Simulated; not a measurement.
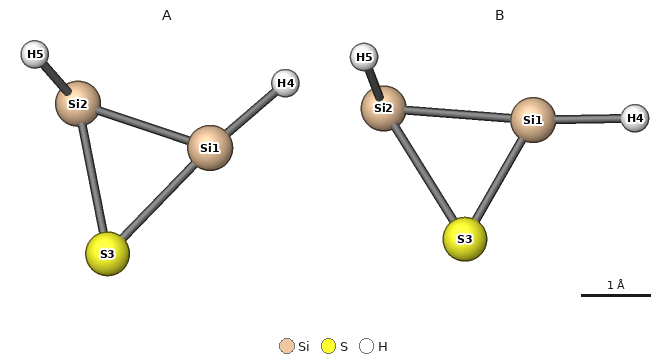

Two geometries of Si2H2S, drawn at one scale. One is the start of a relaxation, the other its converged end. A ball-and-stick model, seen face on.

Theory: RKS PBE-D4/def2-SVP. (force threshold 0.03 eV/Å; at most 250 steps)

Which of the two is the end point?

Structure B is the relaxed one. It is one of the separated reactants of a reaction. The atom that moves furthest after the best rigid fit is H4 (0.65 Å). Largest moves by element: H 0.65 Å, Si 0.54 Å, S 0.42 Å. Among the contacts that change: Si2–H5 1.420 → 1.555 Å, Si2–S3 2.422 → 2.535 Å, Si1–S3 2.152 → 2.050 Å, Si1–Si2 2.223 → 2.312 Å. Among the angles between lasting bonds that change: Si2–Si1–H4 111.4° → 171.2°, S3–Si1–H4 167.0° → 116.6°, Si1–Si2–H5 103.6° → 86.2°. The energy falls by 163.9 kJ/mol in 7 geometry steps. The largest force component goes from 1.6 to 0.025 eV/Å. Cost: 6.5 s on 2 threads of Arm Neoverse V2, on a shared host.
